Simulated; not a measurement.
# K started on a Zn site and Zn started on a K site in perovskite KZnF3, 40 atoms, charge 0

How does the host give way around this defect, and what happens to the levels at the gap? The levels of theory are PBEsol and HSE06.

Method: density functional theory, PAW datasets, plane waves.

## 1. The system as built

40 atoms (8 Zn, 8 K, 24 F); a = 8.105 Å, b = 8.105 Å, c = 8.105 Å, α = 90.00°, β = 90.00°, γ = 90.00°. All atoms were shaken off their sites by about 0.02 Å along each axis. Defect site 1: (0.250, 0.250, 0.250). Defect site 2: (0.000, 0.000, 0.000).

Plan of the steps: (2) PBEsol relaxation at the single k point (¼, ¼, ¼), on 8 threads of Intel Xeon Platinum 8259CL at 2.50GHz; (3) HSE06 single point at the single k point (¼, ¼, ¼), on 8 threads of Intel Xeon Platinum 8259CL at 2.50GHz.

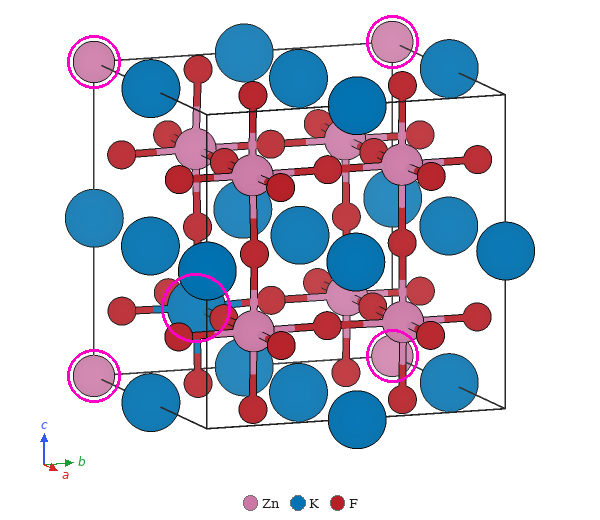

Start, viewed slightly off an axis; zinc pink, potassium blue, fluorine red. Rings mark the defect. Atoms on faces are repeated.

## 2. PBEsol relaxation in the fixed cell

Contents of in.yaml:

```yaml
crystal:
  lattice:
    - [8.104526, 0.000000, 0.000000]
    - [0.000000, 8.104526, 0.000000]
    - [0.000000, 0.000000, 8.104526]
  atoms:
    - { symbol: Zn, position: [0.005017, 0.998346, 0.000723] }
    - { symbol: Zn, position: [0.248448, 0.246283, 0.748884] }
    - { symbol: Zn, position: [0.248085, 0.753845, 0.250322] }
    - { symbol: Zn, position: [0.250114, 0.747302, 0.747595] }
    - { symbol: Zn, position: [0.747898, 0.251941, 0.251745] }
    - { symbol: Zn, position: [0.745521, 0.249197, 0.748182] }
    - { symbol: Zn, position: [0.748827, 0.752474, 0.249587] }
    - { symbol: Zn, position: [0.745569, 0.750055, 0.750220] }
    - { symbol: K, position: [0.000053, 0.001515, 0.502053] }
    - { symbol: K, position: [0.004740, 0.502128, 0.997346] }
    - { symbol: K, position: [0.998663, 0.499808, 0.498619] }
    - { symbol: K, position: [0.501505, 0.001345, 0.999124] }
    - { symbol: K, position: [0.501079, 0.999803, 0.497862] }
    - { symbol: K, position: [0.499956, 0.496569, 0.999907] }
    - { symbol: K, position: [0.498907, 0.501839, 0.499839] }
    - { symbol: K, position: [0.250901, 0.248611, 0.243788] }
    - { symbol: F, position: [0.249717, 0.254827, 0.001661] }
    - { symbol: F, position: [0.252806, 0.251807, 0.500883] }
    - { symbol: F, position: [0.252991, 0.749042, 0.005162] }
    - { symbol: F, position: [0.253469, 0.750184, 0.501783] }
    - { symbol: F, position: [0.748006, 0.249970, 0.002908] }
    - { symbol: F, position: [0.750122, 0.254233, 0.498289] }
    - { symbol: F, position: [0.749231, 0.750353, 0.002725] }
    - { symbol: F, position: [0.747145, 0.750492, 0.501317] }
    - { symbol: F, position: [0.997333, 0.250389, 0.248445] }
    - { symbol: F, position: [0.000418, 0.247187, 0.752138] }
    - { symbol: F, position: [0.002032, 0.748972, 0.249877] }
    - { symbol: F, position: [0.004491, 0.750405, 0.756332] }
    - { symbol: F, position: [0.499968, 0.246661, 0.250754] }
    - { symbol: F, position: [0.499908, 0.248137, 0.748124] }
    - { symbol: F, position: [0.496262, 0.746762, 0.255422] }
    - { symbol: F, position: [0.499221, 0.749022, 0.747859] }
    - { symbol: F, position: [0.245691, 0.001281, 0.247467] }
    - { symbol: F, position: [0.249974, 0.998488, 0.746014] }
    - { symbol: F, position: [0.249485, 0.499881, 0.250889] }
    - { symbol: F, position: [0.248668, 0.499100, 0.747807] }
    - { symbol: F, position: [0.753033, 0.999398, 0.250795] }
    - { symbol: F, position: [0.748976, 0.002643, 0.750883] }
    - { symbol: F, position: [0.752507, 0.497323, 0.254735] }
    - { symbol: F, position: [0.746034, 0.501521, 0.750173] }
  symmetry: { detect: false }
kpoints:
  mp_grid: { grid: [1, 1, 1], shift: [0.25, 0.25, 0.25] }
hamiltonian:
  xc: pbesol
scf:
  occupations: { method: fermi_dirac, width: 0.01 }
relax:
  f_tol: 0.03
  max_steps: 80
  escape_saddle: false
  adjacent_minimum: "off"
output:
  forces: true
  eigenvalues: true
  populations: true
```

On the command line:

```
$ dft run in.yaml --threads 8 --pin off --max-ram 13300MiB --runs-dir r --events-out ev --progress --plain
```

Log:

```text
Pseudopotentials: kind: paw
Functional definition: PBEsol
  exchange = pbesol_x
  correlation = pbesol_c
Crystal: 40 atoms, lattice volume = 532.332 Å³
Basis set: ecut = 420 eV, 10395 PW (Γ), exchange–correlation on 120×120×120 points (8 copies of the dense FFT grid, shifted against one another)
Bands: 208, of which v1, the nominal top of the filled ones, is band 168 counted from 1 (167 counted from 0)
Symmetry: 1 space group operations
k-points: 1
Non-local potential: Zn, projectors of the file, l = 0: 2, l = 1: 2, l = 2: 3, l = 3: 1
Non-local potential: K, projectors of the file, l = 0: 3, l = 1: 2, l = 2: 2
Non-local potential: F, projectors of the file, l = 0: 2, l = 1: 2, l = 2: 1
PAW form: soft (Blöchl's): semilocal exchange-correlation on the pseudo side does not see the compensation charge
PAW frozen core: Zn, regenerated for the run's functional, and the local potential with it (the file was generated under x = pbe(κ = 0.804, μ = 0.2195149727645171), c = pbe(β = 0.06672455060314922))
PAW frozen core: K, regenerated for the run's functional, and the local potential with it (the file was generated under x = pbe(κ = 0.804, μ = 0.2195149727645171), c = pbe(β = 0.06672455060314922))
PAW frozen core: F, regenerated for the run's functional, and the local potential with it (the file was generated under x = pbe(κ = 0.804, μ = 0.2195149727645171), c = pbe(β = 0.06672455060314922))
PAW one-centre angular grid: Zn, 590 points (default); XC on 64 Gauss nodes
PAW one-centre angular grid: K, 110 points (default); XC on 64 Gauss nodes
PAW one-centre angular grid: F, 110 points (default); XC on 64 Gauss nodes
Initial density: superposition of atomic densities (neutral atoms: chi_scale 0, normalization atom), corrected by the library's trained network
Initial wavefunctions: pseudopotential atomic-orbital guess
Functional: x = pbesol(κ = 0.804, μ = 0.12345679012345678), c = pbesol(β = 0.046)
SCF iter   1: F=—  HF=-57612.003627 eV  |F-HF|=—  |Δ(HF+E_count)|=         —  Δρ=1.49e-2  dr2=1.55e0  ethr=1.77e-3  ⟨swp⟩=6.0  Hψ=888  notcnv=0  defer=13
preconditioner: auto → Resta (q_TF=auto, 2.527 Å⁻¹)  ε∞=4.1  [insulator: Δε(μ)=1.116 eV  Ē_g=16.690 eV  σ=0.010 eV  W_gap=1.00  n_scr=146 (ndim 8)  ℏωp=29.5 eV  f_vac=0.047  D(μ)=0.00/eV (n_scr^D=0)  ε∞_Penn≈4.1]
SCF iter   2: F=—  HF=-57611.581544 eV  |F-HF|=—  |Δ(HF+E_count)|=   4.22e-1  Δρ=5.61e-3  dr2=3.96e-1  ethr=4.61e-4  ⟨swp⟩=2.0  Hψ=359  notcnv=0  defer=32
SCF iter   3: F=—  HF=-57611.470422 eV  |F-HF|=—  |Δ(HF+E_count)|=   1.11e-1  Δρ=2.83e-3  dr2=8.04e-2  ethr=1.18e-4  ⟨swp⟩=3.0  Hψ=304  notcnv=0  defer=32
SCF iter   4: F=—  HF=-57611.449479 eV  |F-HF|=—  |Δ(HF+E_count)|=   2.09e-2  Δρ=1.93e-3  dr2=2.31e-2  ethr=2.39e-5  ⟨swp⟩=3.0  Hψ=368  notcnv=0  defer=32
SCF iter   5: F=—  HF=-57611.447942 eV  |F-HF|=—  |Δ(HF+E_count)|=   1.54e-3  Δρ=1.26e-3  dr2=6.71e-3  ethr=6.89e-6  ⟨swp⟩=2.0  Hψ=322  notcnv=0  defer=32
SCF iter   6: F=—  HF=-57611.447308 eV  |F-HF|=—  |Δ(HF+E_count)|=   6.34e-4  Δρ=4.48e-4  dr2=1.58e-3  ethr=2.00e-6  ⟨swp⟩=2.0  Hψ=385  notcnv=0  defer=32
SCF iter   7: F=—  HF=-57611.447129 eV  |F-HF|=—  |Δ(HF+E_count)|=   1.79e-4  Δρ=3.53e-4  dr2=8.15e-4  ethr=4.69e-7  ⟨swp⟩=2.0  Hψ=288  notcnv=0  defer=32
SCF iter   8: F=—  HF=-57611.447020 eV  |F-HF|=—  |Δ(HF+E_count)|=   1.09e-4  Δρ=1.11e-4  dr2=6.89e-5  ethr=2.43e-7  ⟨swp⟩=2.0  Hψ=177  notcnv=0  defer=32
SCF iter   9: F=—  HF=-57611.447020 eV  |F-HF|=—  |Δ(HF+E_count)|=   1.64e-8  Δρ=7.09e-5  dr2=2.70e-5  ethr=6.70e-9  ⟨swp⟩=12.0  Hψ=1073  notcnv=0
SCF iter  10: F=-57611.447014 eV  HF=-57611.447016 eV  |F-HF|=2.42e-6  |Δ(HF+E_count)|=   3.35e-6  Δρ=2.52e-5  dr2=3.29e-6  ethr=6.70e-9  ⟨swp⟩=4.0  Hψ=607  notcnv=0
SCF 1 converged in 10 iterations: F = -57611.447014 eV  dr2 = 3.29e-6
relax step   1: F+E_penalty+E_count = -57611.44701405 eV  Δ(F+E_penalty+E_count) = +0.000e0 eV  max|allowed force component| = 6.101e0 eV/Å  Δτ_max = 0.0000 Å  (10 SCF iters, dr2 threshold 2.25e-5 eV, accepted)
[... from here on, the SCF cycles and remarks between the steps are left out ...]
relax step   2: F+E_penalty+E_count = -57614.68705086 eV  Δ(F+E_penalty+E_count) = -3.240e0 eV  max|allowed force component| = 1.996e0 eV/Å  Δτ_max = 0.1957 Å  (7 SCF iters, dr2 threshold 1.00e-4 eV, accepted)
relax step   3: F+E_penalty+E_count = -57615.82717761 eV  Δ(F+E_penalty+E_count) = -1.140e0 eV  max|allowed force component| = 6.433e-1 eV/Å  Δτ_max = 0.1940 Å  (7 SCF iters, dr2 threshold 1.00e-4 eV, accepted)
relax step   4: F+E_penalty+E_count = -57616.45333919 eV  Δ(F+E_penalty+E_count) = -6.262e-1 eV  max|allowed force component| = 7.100e-1 eV/Å  Δτ_max = 0.2000 Å  (7 SCF iters, dr2 threshold 4.30e-5 eV, accepted)
relax step   5: F+E_penalty+E_count = -57616.91784711 eV  Δ(F+E_penalty+E_count) = -4.645e-1 eV  max|allowed force component| = 4.249e-1 eV/Å  Δτ_max = 0.2000 Å  (7 SCF iters, dr2 threshold 5.24e-5 eV, accepted)
relax step   6: F+E_penalty+E_count = -57617.46017227 eV  Δ(F+E_penalty+E_count) = -5.423e-1 eV  max|allowed force component| = 6.880e-1 eV/Å  Δτ_max = 0.1951 Å  (7 SCF iters, dr2 threshold 6.47e-5 eV, accepted)
relax step   7: F+E_penalty+E_count = -57617.94770216 eV  Δ(F+E_penalty+E_count) = -4.875e-1 eV  max|allowed force component| = 5.929e-1 eV/Å  Δτ_max = 0.2000 Å  (7 SCF iters, dr2 threshold 1.00e-4 eV, accepted)
relax step   8: F+E_penalty+E_count = -57618.29776875 eV  Δ(F+E_penalty+E_count) = -3.501e-1 eV  max|allowed force component| = 3.460e-1 eV/Å  Δτ_max = 0.1953 Å  (7 SCF iters, dr2 threshold 1.00e-4 eV, accepted)
relax step   9: F+E_penalty+E_count = -57618.46583117 eV  Δ(F+E_penalty+E_count) = -1.681e-1 eV  max|allowed force component| = 4.128e-2 eV/Å  Δτ_max = 0.2000 Å  (7 SCF iters, dr2 threshold 4.08e-5 eV, accepted)
relax step  10: F+E_penalty+E_count = -57618.47192426 eV  Δ(F+E_penalty+E_count) = -6.093e-3 eV  max|allowed force component| = 1.975e-2 eV/Å  Δτ_max = 0.1062 Å  (9 SCF iters, accepted)
relax step  11: F+E_penalty+E_count = -57618.47046346 eV  Δ(F+E_penalty+E_count) = +1.461e-3 eV  max|allowed force component| = 4.750e-2 eV/Å  Δτ_max = 0.0435 Å  (8 SCF iters, rejected (line search))
relax step  12: F+E_penalty+E_count = -57618.47242201 eV  Δ(F+E_penalty+E_count) = -4.977e-4 eV  max|allowed force component| = 1.404e-2 eV/Å  Δτ_max = 0.0212 Å  (8 SCF iters, accepted)
SCF converged after 8 iterations
Free energy (F): -57618.472422 eV
Harris-Foulkes:  -57618.472422 eV  (|F-HF|=1.61e-9)
Internal energy: -57618.472422 eV  (E = F + TS)
E sigma→0 (E₀):  -57618.472422 eV
Fermi energy:    6.115006 eV
--- Per-component energies (eV) ---
  E_band       = -1237.367076
  E_kinetic    = 8047.040963
  E_local      = -33060.103968  (includes V_loc(G=0)·N_el)
  E_nonlocal   = 6885.143817
  E_hartree    = 13075.922093
  E_xc         = -4035.168625
  E_vxc        = -4158.540444  (∫ρ·V_xc dr)
  E_paw        = -25140.450399  (= ΣΔE_a)
  E_vpaw       = -5102.800892  (= ΣTr[D̂ρ^β])
  E_aug_tail   = 0.045857  (compensation charges beyond the density's cutoff)
  E_ewald      = -23399.162703
  E_core_change = 8.260544  (= ΣΔE_core)
  E_smearing   = -0.000000  (= −TS)
  E_closure    = 0.000000  (closes the sum)
  Σ components = -57618.472422   (vs F -57618.472422, Δ=0.00e0)
--- Forces (eV/Å), atoms counted from 1 ---
  atom   1  Zn    -0.00199753    -0.00347550    -0.00462951
  atom   2  Zn    -0.00209544    -0.00561290     0.01325006
  atom   3  Zn     0.00470013    -0.00126897     0.00519401
  atom   4  Zn    -0.00343497     0.00395425    -0.00542152
  atom   5  Zn    -0.00566620     0.00396049     0.00167745
  atom   6  Zn    -0.00534477    -0.00280238    -0.00729980
  atom   7  Zn    -0.00259629     0.00091580     0.00147436
  atom   8  Zn    -0.00112720     0.00271278    -0.00193525
  atom   9  K     -0.00427553    -0.00286979     0.00040910
  atom  10  K     -0.00375649     0.00133092     0.00284965
  atom  11  K     -0.00431938     0.00030021     0.00074715
  atom  12  K     -0.00015204    -0.00232119    -0.00108231
  atom  13  K      0.00229982    -0.00039494    -0.00003042
  atom  14  K      0.00310076     0.00022456     0.00182943
  atom  15  K      0.00854006     0.00095395    -0.00066396
  atom  16  K      0.00320023     0.00068959     0.00643632
  atom  17  F      0.00592275     0.00599439    -0.00196884
  atom  18  F     -0.00306890    -0.00212349    -0.01403844
  atom  19  F      0.00056952    -0.00235839     0.00044890
  atom  20  F     -0.00015198    -0.00346616     0.00372181
  atom  21  F     -0.00130979     0.00111347    -0.00217845
  atom  22  F      0.00329141     0.00210189     0.00290065
  atom  23  F      0.00037541    -0.00042630    -0.00163272
  atom  24  F      0.00057635    -0.00130422    -0.00039550
  atom  25  F      0.00414022     0.00148533    -0.00155728
  atom  26  F      0.00518655     0.00034974     0.00010133
  atom  27  F      0.00195569     0.00059569    -0.00265962
  atom  28  F      0.00579422    -0.00094423    -0.00066504
  atom  29  F      0.00001767    -0.00047694    -0.00081866
  atom  30  F      0.00180608     0.00169839     0.00545240
  atom  31  F     -0.00464326     0.00014820    -0.00168115
  atom  32  F     -0.00585804    -0.00105419     0.00067849
  atom  33  F     -0.00303947    -0.00088738    -0.00235200
  atom  34  F     -0.00318336    -0.00091062     0.00293257
  atom  35  F     -0.00275813     0.00582181    -0.00264265
  atom  36  F     -0.00018897     0.00307630     0.00404931
  atom  37  F      0.00317708    -0.00212710    -0.00163724
  atom  38  F      0.00396780     0.00104805     0.00148591
  atom  39  F     -0.00022263    -0.00244685    -0.00050991
  atom  40  F      0.00054033    -0.00125158     0.00018247
  max |Σ_I F_I| component: 4.73e-5 eV/Å
--- Band table (eV) ---
  k-point 0: bands = [... 156 lower levels ..., "2.6776", "2.7348", "2.7653", "2.7919", "2.8587", "2.9865", "3.3080", "3.5010", "3.6228", "3.6930", "3.7200", "3.9035", "8.3265", "9.5843", "10.1828", "10.2816", "10.9984", "11.3387", "11.3886", "11.8038", "12.2493", "12.6023", "12.8168", "12.9012", ... 28 higher levels ...]
--- Relaxed structure (12 steps of the walk, 11 accepted, 0 SCFs on fresh bases) ---
  F+E_penalty+E_count = -57618.47242201 eV   max|allowed force component| = 1.404e-2 eV/Å
  atoms:
    - { symbol: Zn, position: [0.08396609576550781, 1.0913274701197448, -0.012599295642790345] }
    - { symbol: Zn, position: [0.26385222443849315, 0.26612443758478815, 0.7431666843035889] }
    - { symbol: Zn, position: [0.24575175752539286, 0.7528055406844566, 0.24550963147636645] }
[... 12 atoms left out ...]
    - { symbol: K, position: [0.2514477380093212, 0.2419164976616895, 0.28154932739610844] }
    - { symbol: F, position: [0.2746442242030995, 0.27183941194683986, -0.02062741295944396] }
[... 7 atoms left out ...]
    - { symbol: F, position: [0.9784489851006184, 0.2268152986716782, 0.16087150322193727] }
    - { symbol: F, position: [-0.013389010358992605, 0.23693103961972642, 0.8232865046582704] }
[... 2 atoms left out ...]
    - { symbol: F, position: [0.5319593380278411, 0.2419912877811585, 0.3056036726311182] }
[... 3 atoms left out ...]
    - { symbol: F, position: [0.20591788063352376, -0.02531175480387557, 0.15670399889838826] }
[... 3 atoms left out ...]
    - { symbol: F, position: [0.7568278582180544, 0.9922304128915156, 0.2558489265677994] }
[... 3 atoms left out; the next input holds them all, rounded ...]
--- Löwdin populations: 40 sites ---
  site symbol       q [e]
     0     Zn     10.4653
     1     Zn     10.4609
     2     Zn     10.4538
     3     Zn     10.4549
     4     Zn     10.4535
     5     Zn     10.4544
     6     Zn     10.4544
     7     Zn     10.4537
     8      K      8.1907
     9      K      8.1957
    10      K      8.1872
    11      K      8.1960
    12      K      8.1845
    13      K      8.1885
    14      K      8.1891
    15      K      8.1500
    16      F      7.7106
    17      F      7.7241
    18      F      7.7263
    19      F      7.7197
    20      F      7.7260
    21      F      7.7187
    22      F      7.7210
    23      F      7.7205
    24      F      7.7002
    25      F      7.6917
    26      F      7.7229
    27      F      7.7201
    28      F      7.7309
    29      F      7.7185
    30      F      7.7196
    31      F      7.7175
    32      F      7.6985
    33      F      7.6944
    34      F      7.7306
    35      F      7.7203
    36      F      7.7230
    37      F      7.7204
    38      F      7.7193
    39      F      7.7171
  spilling = 0.004927 (of n_electrons = 336.000000)
```

Wall time 38 s (8 threads of Intel Xeon Platinum 8259CL at 2.50GHz, shared host); peak memory 1.1 GiB.

Step by step:

| accepted step | energy change (eV) | largest force component (eV/Å) | SCF cycles |
| --- | --- | --- | --- |
| 1 | 0.000 | 6.101 | 10 |
| 2 | -3.240 | 1.996 | 7 |
| 3 | -4.380 | 0.643 | 7 |
| 4 | -5.006 | 0.710 | 7 |
| 5 | -5.471 | 0.425 | 7 |
| 6 | -6.013 | 0.688 | 7 |
| 7 | -6.501 | 0.593 | 7 |
| 8 | -6.851 | 0.346 | 7 |
| 9 | -7.019 | 0.041 | 7 |
| 10 | -7.025 | 0.020 | 9 |
| 11 | -7.025 | 0.014 | 8 |

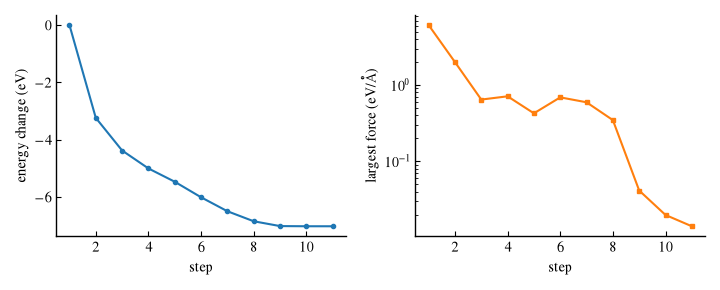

Energy and largest force component along the relaxation.

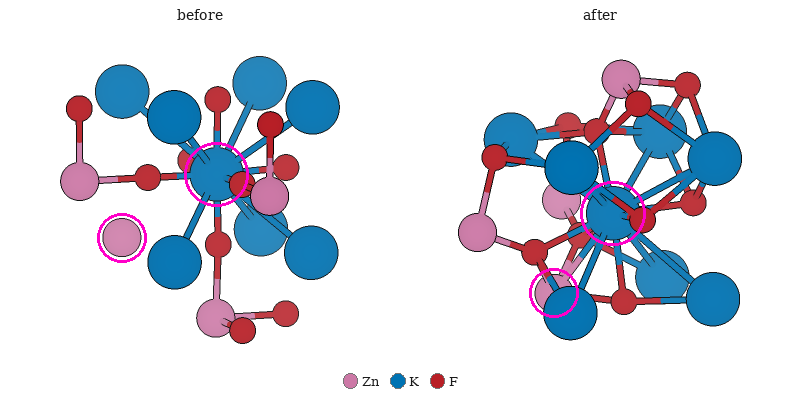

The atoms within about 4 Å of the defect, before and after. The placed atom is ringed.

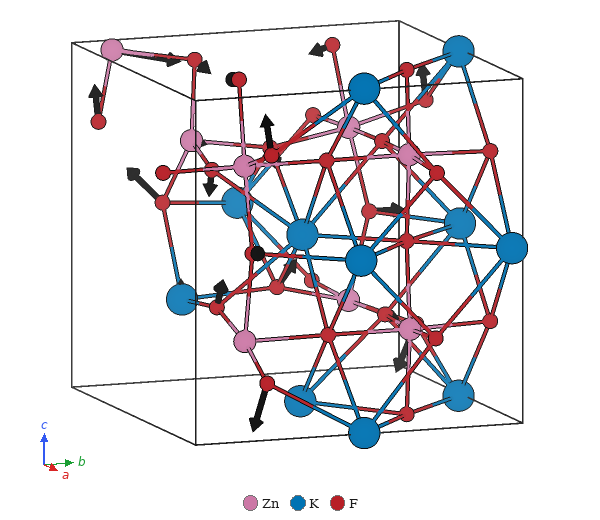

The relaxed cell; black arrows show the larger shifts of the atoms, drawn 1.7 times longer.

Neighbours of the placed atom K16, before and after:

| atom | before (Å) | after (Å) | own shift (Å) |
| --- | --- | --- | --- |
| F29 | 2.019 | 2.282 | 0.516 |
| F18 | 2.084 | 2.301 | 0.908 |
| F35 | 2.037 | 2.322 | 0.476 |
| F33 | 2.005 | 2.419 | 0.832 |
| F25 | 2.055 | 2.422 | 0.751 |
| F17 | 1.963 | 2.468 | 0.304 |
| Zn1 | 3.459 | 3.003 | 0.994 |
| K11 | 3.548 | 3.483 | 0.073 |

At the single k point (¼, ¼, ¼) the filled levels end at 3.903 eV and the empty ones begin at 8.327 eV, a spacing of 4.42 eV.

(Continued in part 2 of 2.)
